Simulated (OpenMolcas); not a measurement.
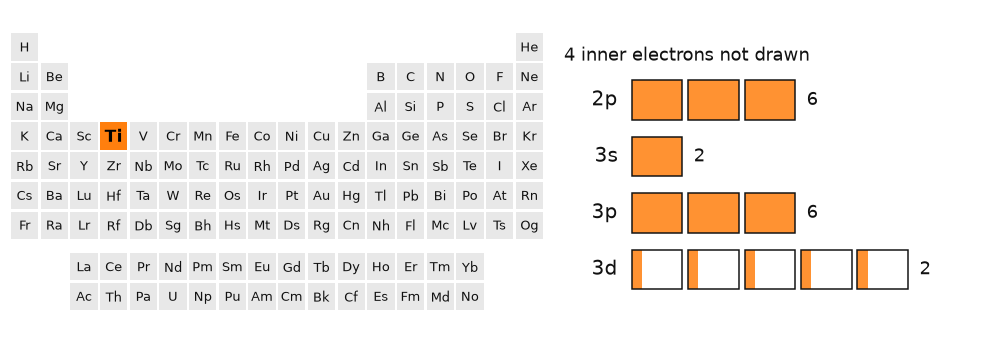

Left, the place of titanium in the periodic table; right, the outer shells of the leading configuration of the lowest level: a box for each of the 2l + 1 orbitals, shaded by the share of the shell that is filled, with the electron count at the right.

# Ti²⁺ complex: multiconfigurational calculation

System: Ti²⁺ with 6 ligands (F; octahedron, 2.319 Å), embedded in NaF by model potentials and point charges, whose field is part of the energies.
Method: state-averaged SS-CASPT2, IPEA shift 0.25, imaginary shift 0.1 hartree, closed shells 3s 3p of the metal and the valence shells of the ligands correlated, active space 2 electrons in the shell 3d, basis ANO-RCC-VDZP on the metal and ANO-RCC-VDZP on the ligands, DKH2 scalar Hamiltonian, spin-orbit coupling by RASSI with atomic mean-field integrals (OpenMolcas).

### Input
```
&GATEWAY
Basis set
Ti.ANO-RCC-VDZP.
Ti1 0.0 0.0 0.0 Angstrom
End of basis
Basis set
F.ANO-RCC-VDZP.
L1 2.319000 0.000000 0.000000 Angstrom
L2 0.000000 2.319000 0.000000 Angstrom
L3 0.000000 0.000000 2.319000 Angstrom
End of basis
Basis set
Na.EMB-AIMP.Seijo.6s3p.1s1p.ECP.NaF.
PseudoCharge
* 3 symmetry-unique lattice sites within 7.6 angstrom
End of basis
Basis set
Na.EMB-AIMP.Seijo.0s.0s.ECP.NaF.
PseudoCharge
* 36 symmetry-unique lattice sites within 7.6 angstrom
End of basis
Basis set
F.EMB-AIMP.Seijo.0s.0s.ECP.NaF.
PseudoCharge
* 31 symmetry-unique lattice sites within 7.6 angstrom
End of basis
Symmetry
XYZ
AngMom=0.0 0.0 0.0
AMFI
RICD
XField
1025 Angstrom 0
* Evjen-weighted lattice charges
&SEWARD
&RASSCF
FileOrb=start.orb
Symmetry=1
Spin=3
nActEl=2 0 0
Inactive=18 21
Ras2=5 0
CIRoot=10 10 1
SDav=10
CIMx=300
Iter=150 100
PrWF=0.3
OrbListing=Nothing
MaxOrb=0
LevShft=1.0
>>> COPY $Project.JobIph JOB001
&RASSCF
FileOrb=start.orb
Symmetry=1
Spin=1
nActEl=2 0 0
Inactive=18 21
Ras2=5 0
CIRoot=15 15 1
SDav=15
CIMx=300
Iter=150 100
PrWF=0.3
OrbListing=Nothing
MaxOrb=0
LevShft=1.0
>>> COPY $Project.JobIph JOB002
&RASSI
NrOfJobIphs=2 10 15
1 2 3 4 5 6 7 8 9 10
1 2 3 4 5 6 7 8 9 10 11 12 13 14 15
IphNames
JOB001
JOB002
EJob
SpinOrbit
DIPRint=1.0
SOCoupling=1000.0
Subsets=2
Property=9
'ANGMOM' 1 'ANGMOM' 2 'ANGMOM' 3 'MLTPL  1' 1 'MLTPL  1' 2 'MLTPL  1' 3
'AMFI' 1 'AMFI' 2 'AMFI' 3
SOProperty=3
'ANGMOM' 1 'ANGMOM' 2 'ANGMOM' 3
>>> COPY JOB001 $Project.JobIph
&CASPT2
Multistate=10 1 2 3 4 5 6 7 8 9 10
NoMult
Frozen=5 6
IPEA=0.25
Imaginary=0.1
MaxIter=60
WThr=0.0 0.3 0.05
PrWF=0.5
NoMix
>>> COPY JOB002 $Project.JobIph
&CASPT2
Multistate=15 1 2 3 4 5 6 7 8 9 10 11 12 13 14 15
NoMult
Frozen=5 6
IPEA=0.25
Imaginary=0.1
MaxIter=60
WThr=0.0 0.3 0.05
PrWF=0.5
NoMix
```

The file start.orb holds starting orbitals from an earlier step. A driver script formed the levels outside the program, from RASSI's spin-orbit matrix and the CASPT2 energies (for multi-state variants, the effective Hamiltonian), averaged over the components of each term or state. The log and the time are those of the CASPT2 step.

Command:
```bash
OMP_NUM_THREADS=1 MOLCAS_MEM=2457 MOLCAS_PROJECT=a pymolcas a.inp > a.log  # once for each step of the input, in one work folder
```

### Log (extracts)
```
--- CASPT2 ---
Orbital specifications:
      -----------------------

      Symmetry species                           1   2
                                                ag  au
      Frozen orbitals                            5   6
      Inactive orbitals                         13  15
      Active orbitals                            5   0
      Secondary orbitals                        46  52
      Deleted orbitals                           0   0
      Number of basis functions                 69  73
Type of calculation                        SS-CASPT2
      Fock operator                              state-specific
      IPEA shift                                 0.25
      Real shift                                 0.00
      Imaginary shift                            0.10
      The input orbitals will be transformed to quasi-canonical
Reference energy:       -1452.8066140544
      E2 (Non-variational):      -1.4637469926
      Shift correction:          -0.0009270179
      E2 (Variational):          -1.4646740105
      Total energy:           -1454.2712880649
      Residual norm:              0.0000002879
      Reference weight:           0.74611
      Contributions to the CASPT2 correlation energy
      Active & Virtual Only:         -0.0056255612
      One Inactive Excited:          -0.0915155729
      Two Inactive Excited:          -1.3666058586
Reference energy:       -1452.8066140543
      E2 (Non-variational):      -1.4637439982
      Shift correction:          -0.0009270071
      E2 (Variational):          -1.4646710053
      Total energy:           -1454.2712850596
      Residual norm:              0.0000002878
      Reference weight:           0.74611
      Contributions to the CASPT2 correlation energy
      Active & Virtual Only:         -0.0056255575
      One Inactive Excited:          -0.0915125815
      Two Inactive Excited:          -1.3666058591
::    CASPT2 Root  1     Total energy:  -1454.27128806
::    CASPT2 Root  2     Total energy:  -1454.27128506
::    CASPT2 Root  3     Total energy:  -1454.27129094
::    CASPT2 Root  4     Total energy:  -1454.23117790
::    CASPT2 Root  5     Total energy:  -1454.23116871
::    CASPT2 Root  6     Total energy:  -1454.23046795
::    CASPT2 Root  7     Total energy:  -1454.18504887
::    CASPT2 Root  8     Total energy:  -1454.18839074
::    CASPT2 Root  9     Total energy:  -1454.18850099
::    CASPT2 Root 10     Total energy:  -1454.18845057
--- CASPT2 ---
Orbital specifications:
      -----------------------

      Symmetry species                           1   2
                                                ag  au
      Frozen orbitals                            5   6
      Inactive orbitals                         13  15
      Active orbitals                            5   0
      Secondary orbitals                        46  52
      Deleted orbitals                           0   0
      Number of basis functions                 69  73
Type of calculation                        SS-CASPT2
      Fock operator                              state-specific
      IPEA shift                                 0.25
      Real shift                                 0.00
      Imaginary shift                            0.10
      The input orbitals will be transformed to quasi-canonical
Reference energy:       -1452.7524895098
      E2 (Non-variational):      -1.4748085760
      Shift correction:          -0.0009632193
      E2 (Variational):          -1.4757717953
      Total energy:           -1454.2282613051
      Residual norm:              0.0000001519
      Reference weight:           0.74334
      Contributions to the CASPT2 correlation energy
      Active & Virtual Only:         -0.0111017333
      One Inactive Excited:          -0.0922470916
      Two Inactive Excited:          -1.3714597511
Reference energy:       -1452.7524895097
      E2 (Non-variational):      -1.4749856261
      Shift correction:          -0.0009633718
      E2 (Variational):          -1.4759489979
      Total energy:           -1454.2284385076
      Residual norm:              0.0000001508
      Reference weight:           0.74330
      Contributions to the CASPT2 correlation energy
      Active & Virtual Only:         -0.0110943308
      One Inactive Excited:          -0.0923486497
      Two Inactive Excited:          -1.3715426456
::    CASPT2 Root  1     Total energy:  -1454.22826131
::    CASPT2 Root  2     Total energy:  -1454.22843851
::    CASPT2 Root  3     Total energy:  -1454.22857839
::    CASPT2 Root  4     Total energy:  -1454.22502918
::    CASPT2 Root  5     Total energy:  -1454.22498498
::    CASPT2 Root  6     Total energy:  -1454.17771552
::    CASPT2 Root  7     Total energy:  -1454.17771614
::    CASPT2 Root  8     Total energy:  -1454.17769084
::    CASPT2 Root  9     Total energy:  -1454.18336184
::    CASPT2 Root 10     Total energy:  -1454.16529955
::    CASPT2 Root 11     Total energy:  -1454.16537926
::    CASPT2 Root 12     Total energy:  -1454.16523361
::    CASPT2 Root 13     Total energy:  -1454.13163679
::    CASPT2 Root 14     Total energy:  -1454.13160510
::    CASPT2 Root 15     Total energy:  -1454.06818218
```

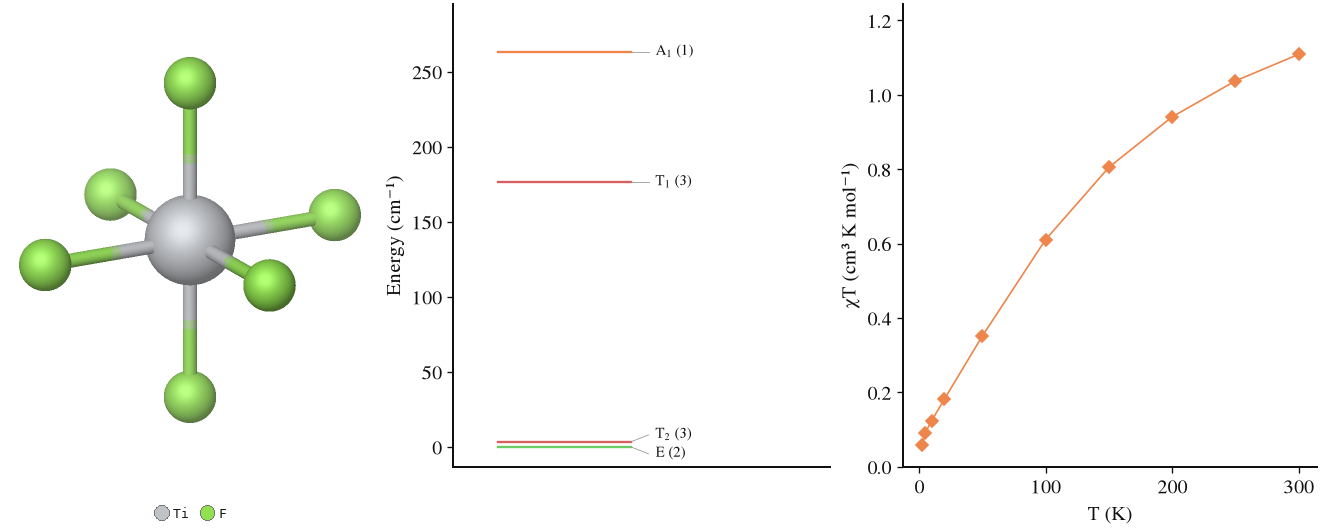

Ti²⁺ (3d²) as a dopant in NaF, a cluster with its 6 nearest F⁻ at 2.319 Å (octahedron) embedded in model potentials and point charges; the geometry was set, not optimised, and its levels and susceptibility. Labels give the representation in O, Td, D4 or D3 as the site allows (double group for half-integer spin) where it could be assigned and, in brackets, the degeneracy; spin-free states, where drawn, share the zero of the spin-orbit levels. Powder susceptibility by Van Vleck's formula. The ground level is E, doubly degenerate, 100 % from states of spin multiplicity 3. Its principal g values are all close to zero. The next level lies at 3.4 cm⁻¹ (T₂). χT is 0.0577 cm³ K mol⁻¹ at 2 K and 1.11 at 300 K, an effective moment of 2.98 μB.

### Results in brief

| quantity | value |
| --- | --- |
| outcome | converged |
| energy of the lowest spin-free term | −1454.27129 hartree |
| energy of the lowest spin-orbit level | −1454.27171 hartree |
| CASPT2 correlation energy | −1.4647 hartree |
| largest spread among components of a term | 155.8 cm⁻¹ |
| lowest reference weight | 0.738 |
| hardware | 1 thread of Arm Neoverse V2, 24 GiB of memory available, shared host |
| wall time | 63 s |
| peak memory | 0.18 GiB |

### Notes

The components of ³T2, which symmetry makes degenerate, are split by 156 cm⁻¹ in CASPT2, and those of 1 more by over 50 cm⁻¹. This is an artefact; the levels of such states rest on averages and are uncertain by about as much. Caveats: the geometry is set by hand, with no relaxation.
